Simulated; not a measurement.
```xyz
33

In    0.9110    1.8710   -0.9188
C     0.0522    3.7686   -1.5039
C     2.8374    0.9168   -0.9227
O    -0.4370    0.4453   -1.8535
In   -0.8832   -1.6165   -1.3389
C    -2.8702   -1.8882   -2.1512
C     1.0190   -2.6178   -1.3880
O    -1.2890   -1.2589    0.7657
In   -0.1182   -0.2074    2.2614
C    -1.6147    0.3895    3.7053
C     1.7938   -1.1909    2.2504
O     0.1675    1.6093    1.1041
H    -1.0307    3.7813   -1.3010
H     0.5183    4.5971   -0.9490
H     0.2051    3.9509   -2.5786
H     3.0461    0.4838   -1.9127
H     3.6304    1.6404   -0.6816
H     2.8564    0.1146   -0.1711
H    -1.2046    0.8895   -2.2303
H    -3.5323   -1.0666   -1.8335
H    -3.3066   -2.8376   -1.8053
H    -2.8450   -1.9069   -3.2515
H     1.8285   -1.8816   -1.2826
H     1.1548   -3.1525   -2.3392
H     1.0860   -3.3440   -0.5651
H    -2.2345   -1.1667    0.9265
H    -2.4764    0.8533    3.1991
H    -1.9752   -0.4788    4.2776
H    -1.1991    1.1179    4.4182
H     1.8588   -1.9285    3.0631
H     2.5996   -0.4540    2.3797
H     1.9367   -1.7119    1.2932
H    -0.4850    2.2797    1.3344
```

Geometry: PBE0-D4/def2-SVP; core potentials replace the inner electrons of In.

Theory: RKS PBE0-D4/def2-SVP.

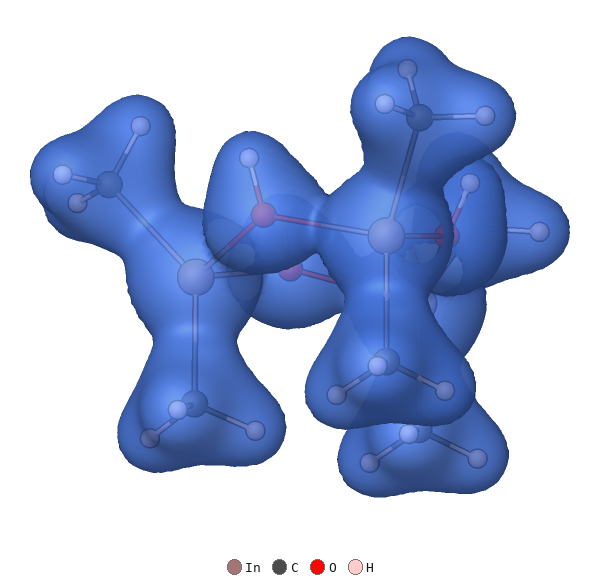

C6H21In3O3. Isosurface of the electron density at 0.3 e/Å³ (blue), seen from one side.

Which contacts does the surface bridge?

At this value the surface is in one piece. It bridges the sampled C–In (2.15 Å), In–O (2.17 Å), O–H (0.96 Å) and C–H (1.10 Å) contacts, where the density stays above the isovalue. On the grid the lowest density along these lines, outside the cores, is 0.65 e/Å³ (C–In, 2.15 Å), 0.46 e/Å³ (In–O, 2.17 Å), 2.4 e/Å³ (O–H, 0.96 Å) and 1.8 e/Å³ (C–H, 1.10 Å).

Time and hardware: the PBE0-D4/def2-SVP single point behind this (33 atoms in its input) needed 21 s of wall time on 4 threads of Arm Neoverse V2. Launch command: `dft run in.yaml --threads 4 --pin off --events-out ev --progress --plain --max-ram 6963MiB`. The host was shared with other jobs. The program was a development build.
